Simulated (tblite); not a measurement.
# Run report: C$_{3}$H$_{6}$F$_{2}$O, geometry relaxation (part 1 of 3)

C$_{3}$H$_{6}$F$_{2}$O, SMILES CC(F)OCF, computed with GFN2-xTB, R-SCC (tblite 0.8.0).

The geometry comes from this level: PBE0-D4/def2-TZVP.

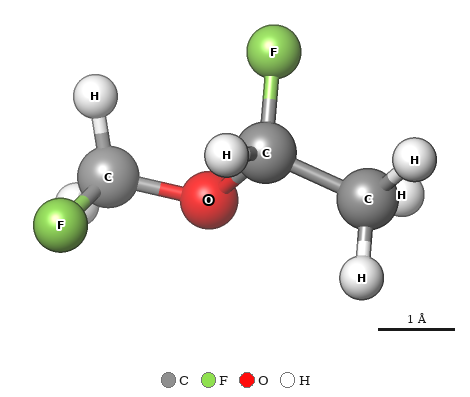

The structure as given in the input (ball-and-stick view, seen at a tilt). Bond lengths as drawn: C–C 1.50 Å, C–F 1.38 to 1.39 Å, C–H 1.09 to 1.10 Å and C–O 1.38 to 1.39 Å.

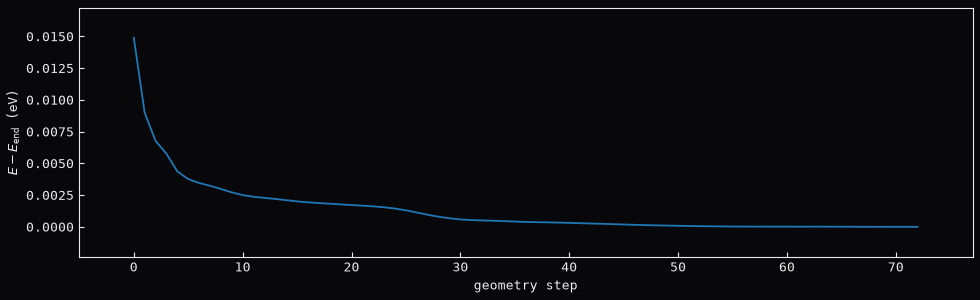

Progress of the relaxation, step by step (steps are counted from 0).

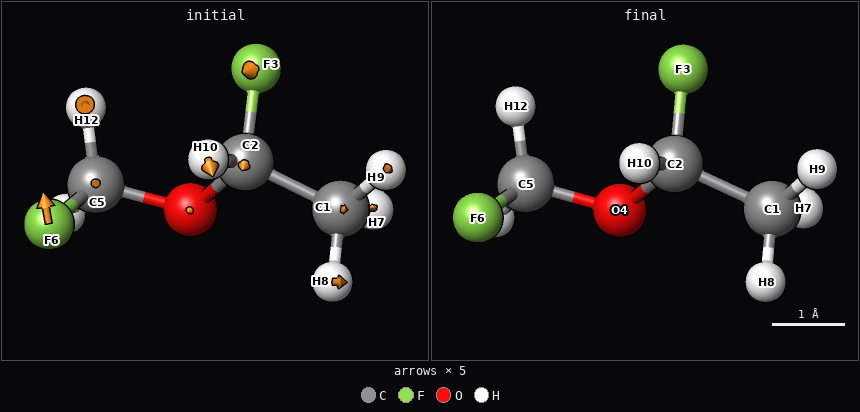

Before (left) and after (right) the relaxation, at one scale (ball-and-stick view, seen at a tilt). The orange arrows give the displacements, magnified 5 times. Over 72 geometry steps the energy falls by 0.015 eV. Largest force component: 0.58 eV/Å at the start, 0.0015 eV/Å at the end. The largest move after the best rigid fit is that of F6, 0.098 Å. Largest moves by element: F 0.098 Å, H 0.092 Å, C 0.037 Å, O 0.017 Å. Among the contacts that change: C1–C2 1.497 → 1.514 Å, C2–H10 1.095 → 1.102 Å, C5–H12 1.094 → 1.100 Å, C1–H8 1.090 → 1.085 Å. (Atoms are counted from 1 in the order of the input.)

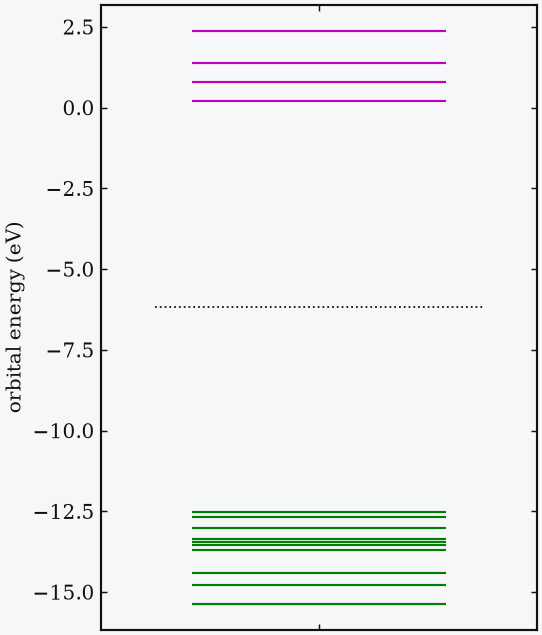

Orbital energies near the frontier; the dotted line parts filled from empty levels, and levels within 0.02 eV of each other stand side by side. Highest filled −12.53 eV, lowest empty 0.20 eV, 12.73 eV apart.

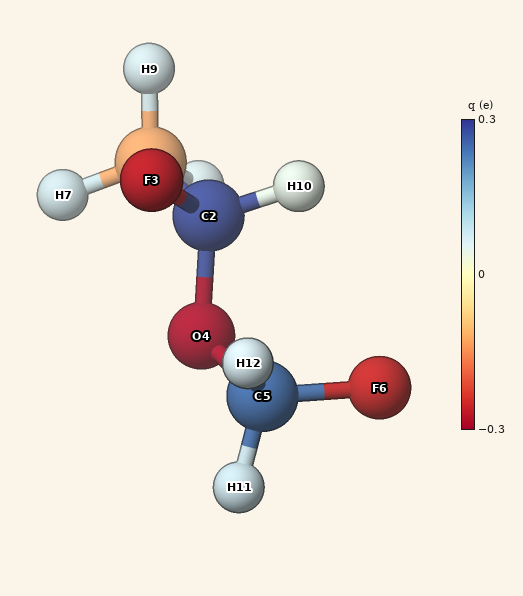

Mulliken charges, as the colour of each atom (ball-and-stick view, seen at an oblique angle; atoms are numbered from 1 in the order of the input). By element: C −0.13 to +0.28, F −0.26 to −0.25, O −0.29 and H +0.05 to +0.08 e.

The input that produced these results follows, with the program's output.

Input file (script.py)
```python
import json
import numpy as np
from tblite.interface import Calculator
from tblite.interface import symbols_to_numbers
from scipy.optimize import minimize

symbols = list(map(str, np.loadtxt("geom.xyz", skiprows=2, usecols=0, dtype=str, ndmin=1)))
numbers = np.array(symbols_to_numbers(symbols))
positions = np.loadtxt("geom.xyz", skiprows=2, usecols=(1, 2, 3), ndmin=2) / 0.5291772

calculator = Calculator("GFN2-xTB", numbers, positions, charge=0, uhf=0)
calculator.set("verbosity", 0)
calculator.set("accuracy", 0.01)
last, frames, energies, grads = [None], [], [], []

def fun(x):
    calculator.update(x.reshape(-1, 3))
    last[0] = calculator.singlepoint(last[0])
    return float(last[0].get('energy')), last[0].get('gradient').ravel()

def show(x):
    e, g = fun(x)
    frames.append(x.reshape(-1, 3).tolist())
    energies.append(e)
    grads.append(g.reshape(-1, 3).tolist())
    print(f"{len(energies) - 1:4d} {e:16.9f} {np.abs(g).max():12.3e} {np.linalg.norm(g):12.3e}")

print("step      energy/Eh       max grad     grad norm")
show(positions.ravel())
opt = minimize(fun, positions.ravel(), jac=True, method="BFGS", callback=show, options={"gtol": 3e-05, "maxiter": 500})
print("converged:", opt.success, "-", opt.message)
fun(opt.x)
sp = last[0]
final = opt.x.reshape(-1, 3)
print("final geometry (angstrom)")
for s, p in zip(symbols, final * 0.529177210903):
    print(f"{s:<2} {p[0]:12.6f} {p[1]:12.6f} {p[2]:12.6f}")
print(f"E(total): {sp.get('energy') * 2625.4996:.8f} kJ/mol")
eps = np.atleast_2d(sp.get("orbital-energies")) * 27.211386
occ = np.atleast_2d(sp.get("orbital-occupations"))
filled = occ.sum(axis=0) if eps.shape[0] == 1 else occ[0]
homo = np.nonzero(filled > 0.5)[0].max()
print("  MO   occupation   energy/eV")
for i in range(max(0, homo - 4), min(eps.shape[1], homo + 5)):
    print(f"{i + 1:4d} {filled[i]:10.4f} {eps[0, i]:12.4f}")
mu = sp.get("dipole") * 2.541746
print(f"Dipole moment: {np.linalg.norm(mu):.4f} D, components " + " ".join(f"{c:.4f}" for c in mu))
q = sp.get("charges")
print("Charges:", " ".join(f"{s}{i + 1}={c:+.4f}" for i, (s, c) in enumerate(zip(symbols, q))))
out = {k: np.asarray(sp.get(k)).tolist() for k in ("energy", "gradient", "charges", "dipole", "orbital-energies", "orbital-occupations")}
out.update(symbols=symbols, positions=(positions * 0.529177210903).tolist(), final=final.tolist(), frames=frames, step_energies=energies, grads=grads, success=bool(opt.success))
json.dump(out, open("results.json", "w"))
```

File geom.xyz
```
12

C      0.301700    -0.817600     1.569000
C      0.379700     0.119500     0.403800
F      1.692800     0.217400    -0.026100
O     -0.392600    -0.388400    -0.633900
C     -0.600100     0.481400    -1.682500
F     -1.524600     1.441500    -1.335600
H      0.618500    -1.813600     1.256400
H     -0.724300    -0.868000     1.934700
H      0.951400    -0.466800     2.370800
H      0.067100     1.139500     0.652800
H     -1.010300    -0.102900    -2.506400
H      0.317800     1.002800    -1.969300
```

Command:
```bash
python script.py
```

Output
```
step      energy/Eh       max grad     grad norm
   0    -23.020696069    1.132e-02    1.758e-02
   1    -23.020913164    4.386e-03    8.115e-03
   2    -23.020994376    1.727e-03    5.214e-03
   3    -23.021031934    1.842e-03    5.097e-03
   4    -23.021082934    1.756e-03    4.255e-03
   5    -23.021105286    1.236e-03    2.936e-03
   6    -23.021116542    9.175e-04    2.212e-03
   7    -23.021124637    8.920e-04    2.205e-03
   8    -23.021133888    9.866e-04    2.391e-03
   9    -23.021143730    1.097e-03    2.312e-03
  10    -23.021151664    7.255e-04    1.847e-03
  11    -23.021156443    6.303e-04    1.432e-03
  12    -23.021159634    5.827e-04    1.313e-03
  13    -23.021162752    5.878e-04    1.371e-03
  14    -23.021166292    6.407e-04    1.434e-03
  15    -23.021169792    4.852e-04    1.345e-03
  16    -23.021172593    5.880e-04    1.154e-03
  17    -23.021174704    4.906e-04    1.038e-03
  18    -23.021176582    3.936e-04    1.027e-03
  19    -23.021178484    4.201e-04    1.046e-03
  20    -23.021180391    3.881e-04    1.040e-03
  21    -23.021182283    4.440e-04    1.045e-03
  22    -23.021184323    5.293e-04    1.133e-03
  23    -23.021186920    6.647e-04    1.334e-03
  24    -23.021190609    6.333e-04    1.612e-03
  25    -23.021195738    8.749e-04    1.860e-03
  26    -23.021202044    9.550e-04    1.942e-03
  27    -23.021208569    8.116e-04    1.834e-03
  28    -23.021214272    8.885e-04    1.657e-03
  29    -23.021218770    7.126e-04    1.462e-03
  30    -23.021222039    5.348e-04    1.175e-03
  31    -23.021223971    3.464e-04    8.603e-04
  32    -23.021225023    2.912e-04    7.063e-04
  33    -23.021225882    2.731e-04    7.209e-04
  34    -23.021226968    3.940e-04    8.210e-04
  35    -23.021228240    4.459e-04    8.468e-04
  36    -23.021229321    2.753e-04    7.004e-04
  37    -23.021230016    1.877e-04    5.595e-04
  38    -23.021230551    1.805e-04    5.626e-04
  39    -23.021231201    3.153e-04    6.581e-04
  40    -23.021232052    3.269e-04    7.420e-04
  41    -23.021232999    3.883e-04    7.338e-04
  42    -23.021233899    3.016e-04    6.883e-04
  43    -23.021234765    2.702e-04    7.011e-04
  44    -23.021235701    3.658e-04    7.515e-04
  45    -23.021236716    2.999e-04    7.559e-04
  46    -23.021237682    3.143e-04    6.935e-04
  47    -23.021238502    2.629e-04    6.346e-04
  48    -23.021239203    2.370e-04    6.119e-04
  49    -23.021239841    2.217e-04    5.927e-04
  50    -23.021240452    2.163e-04    5.637e-04
  51    -23.021241029    2.049e-04    5.387e-04
  52    -23.021241544    1.980e-04    5.116e-04
  53    -23.021241976    2.097e-04    4.609e-04
  54    -23.021242317    1.778e-04    3.936e-04
  55    -23.021242575    1.204e-04    3.277e-04
  56    -23.021242751    8.915e-05    2.546e-04
  57    -23.021242842    6.071e-05    1.781e-04
  58    -23.021242884    5.494e-05    1.390e-04
  59    -23.021242918    5.841e-05    1.405e-04
  60    -23.021242962    5.598e-05    1.621e-04
  61    -23.021243010    6.232e-05    1.633e-04
  62    -23.021243049    4.067e-05    1.366e-04
  63    -23.021243079    4.656e-05    1.292e-04
  64    -23.021243115    6.017e-05    1.610e-04
  65    -23.021243172    8.779e-05    2.141e-04
  66    -23.021243261    9.910e-05    2.517e-04
  67    -23.021243359    7.730e-05    2.227e-04
  68    -23.021243417    6.156e-05    1.539e-04
  69    -23.021243453    5.189e-05    1.270e-04
  70    -23.021243481    4.914e-05    1.318e-04
  71    -23.021243509    5.124e-05    1.178e-04
  72    -23.021243527    2.861e-05    7.273e-05
converged: True - Optimization terminated successfully.
final geometry (angstrom)
C      0.309394    -0.835303     1.583328
C      0.349115     0.132745     0.419732
F      1.656587     0.281660    -0.013440
O     -0.406224    -0.378317    -0.630592
C     -0.588041     0.470448    -1.698786
F     -1.445241     1.490954    -1.364737
H      0.634462    -1.813977     1.241710
H     -0.706297    -0.903732     1.958448
H      0.971408    -0.484723     2.369451
H      0.020042     1.145530     0.703545
H     -1.062643    -0.106003    -2.498513
H      0.344537     0.945518    -2.036446
E(total): -60442.26567039 kJ/mol
  MO   occupation   energy/eV
  15     2.0000     -13.4379
  16     2.0000     -13.3593
  17     2.0000     -13.0201
  18     2.0000     -12.6593
  19     2.0000     -12.5311
  20     0.0000       0.1998
  21     0.0000       0.7930
  22     0.0000       1.3693
  23     0.0000       2.3859
Dipole moment: 1.0316 D, components -0.1137 -0.8541 0.5672
Charges: C1=-0.1292 C2=+0.2797 F3=-0.2639 O4=-0.2876 C5=+0.2430 F6=-0.2520 H7=+0.0806 H8=+0.0713 H9=+0.0728 H10=+0.0461 H11=+0.0786 H12=+0.0605
```

Trajectory as extended XYZ (Å, eV, eV/Å), 39 of the 73 frames kept, from step=0 to step=72
```
12
Properties=species:S:1:pos:R:3:forces:R:3 step=0 energy=-626.42505
C     0.3017   -0.8176    1.5690   -0.0231  -0.3583   0.5821
C     0.3797    0.1195    0.4038   -0.0869   0.0246  -0.2507
F     1.6928    0.2174   -0.0261   -0.0161   0.0464  -0.0440
O    -0.3926   -0.3884   -0.6339   -0.0089   0.0097  -0.1363
C    -0.6001    0.4814   -1.6825   -0.0414  -0.1192   0.1715
F    -1.5246    1.4415   -1.3356    0.1236  -0.0942  -0.0726
H     0.6185   -1.8136    1.2564   -0.0387   0.1310   0.0218
H    -0.7243   -0.8680    1.9347    0.1357   0.0139  -0.0863
H     0.9514   -0.4668    2.3708   -0.0419  -0.0425  -0.0841
H     0.0671    1.1395    0.6528    0.0473   0.2052   0.1110
H    -1.0103   -0.1029   -2.5064   -0.1149   0.0178  -0.1059
H     0.3178    1.0028   -1.9693    0.0654   0.1656  -0.1065
12
Properties=species:S:1:pos:R:3:forces:R:3 step=2 energy=-626.43317
C     0.3014   -0.8242    1.5797    0.0108   0.0133  -0.0043
C     0.3775    0.1192    0.4004   -0.0482  -0.0251   0.0888
F     1.6921    0.2186   -0.0273   -0.0546   0.0247  -0.0278
O    -0.3927   -0.3890   -0.6366    0.0117  -0.0580  -0.0065
C    -0.6002    0.4789   -1.6804    0.0550  -0.0275  -0.0846
F    -1.5217    1.4394   -1.3373    0.0471  -0.0323  -0.0251
H     0.6178   -1.8113    1.2571    0.0035  -0.0288   0.0226
H    -0.7221   -0.8679    1.9332   -0.0347  -0.0189   0.0209
H     0.9513   -0.4676    2.3700    0.0519  -0.0040   0.0663
H     0.0686    1.1443    0.6556    0.0573   0.0484   0.0600
H    -1.0132   -0.1021   -2.5088   -0.0690   0.0381  -0.0457
H     0.3186    1.0068   -1.9720   -0.0309   0.0701  -0.0645
12
Properties=species:S:1:pos:R:3:forces:R:3 step=4 energy=-626.43558
C     0.3018   -0.8263    1.5843    0.0061   0.0841  -0.0903
C     0.3741    0.1182    0.4031    0.0078   0.0278   0.0484
F     1.6886    0.2204   -0.0292   -0.0578   0.0066   0.0051
O    -0.3920   -0.3919   -0.6381    0.0266   0.0159   0.0169
C    -0.5975    0.4763   -1.6836    0.0266  -0.0002  -0.0593
F    -1.5180    1.4367   -1.3393    0.0077  -0.0012  -0.0006
H     0.6177   -1.8119    1.2586    0.0109  -0.0472   0.0284
H    -0.7229   -0.8690    1.9338   -0.0313  -0.0259   0.0503
H     0.9538   -0.4683    2.3731    0.0240  -0.0144   0.0512
H     0.0722    1.1484    0.6600    0.0261  -0.0622   0.0259
H    -1.0181   -0.0998   -2.5124   -0.0195   0.0167  -0.0266
H     0.3175    1.0120   -1.9767   -0.0272   0.0002  -0.0493
12
Properties=species:S:1:pos:R:3:forces:R:3 step=6 energy=-626.43649
C     0.3020   -0.8253    1.5846   -0.0050   0.0042  -0.0017
C     0.3729    0.1187    0.4052    0.0209   0.0155  -0.0260
F     1.6853    0.2215   -0.0299   -0.0002   0.0074   0.0094
O    -0.3908   -0.3924   -0.6386    0.0107   0.0457  -0.0088
C    -0.5956    0.4749   -1.6866   -0.0135   0.0102  -0.0011
F    -1.5159    1.4354   -1.3403   -0.0047   0.0105   0.0024
H     0.6179   -1.8133    1.2605   -0.0016   0.0059   0.0311
H    -0.7238   -0.8703    1.9358    0.0209  -0.0147   0.0333
H     0.9555   -0.4693    2.3759   -0.0178  -0.0229  -0.0014
H     0.0747    1.1485    0.6631   -0.0129  -0.0368   0.0239
H    -1.0211   -0.0982   -2.5152    0.0059  -0.0020  -0.0140
H     0.3161    1.0145   -1.9809   -0.0027  -0.0230  -0.0472
12
Properties=species:S:1:pos:R:3:forces:R:3 step=8 energy=-626.43697
C     0.3019   -0.8244    1.5842   -0.0031  -0.0441   0.0402
C     0.3735    0.1196    0.4051   -0.0004  -0.0211  -0.0136
F     1.6840    0.2225   -0.0297    0.0507   0.0133   0.0007
O    -0.3897   -0.3902   -0.6392   -0.0100   0.0043  -0.0228
C    -0.5955    0.4751   -1.6883   -0.0191   0.0205   0.0014
F    -1.5154    1.4356   -1.3406   -0.0066   0.0185  -0.0056
H     0.6179   -1.8138    1.2631   -0.0045   0.0173   0.0167
H    -0.7232   -0.8717    1.9386    0.0275  -0.0007   0.0126
H     0.9553   -0.4709    2.3771   -0.0190  -0.0089  -0.0166
H     0.0749    1.1465    0.6659   -0.0281   0.0231   0.0260
H    -1.0220   -0.0976   -2.5170    0.0065  -0.0064   0.0025
H     0.3154    1.0143   -1.9854    0.0060  -0.0157  -0.0415
```

The tblite run behind this (12 atoms in its input) took 2.2 s of wall time on one thread of Intel Xeon at 2.5 GHz (Skylake/Cascade Lake). The host was shared, so the time is rough.
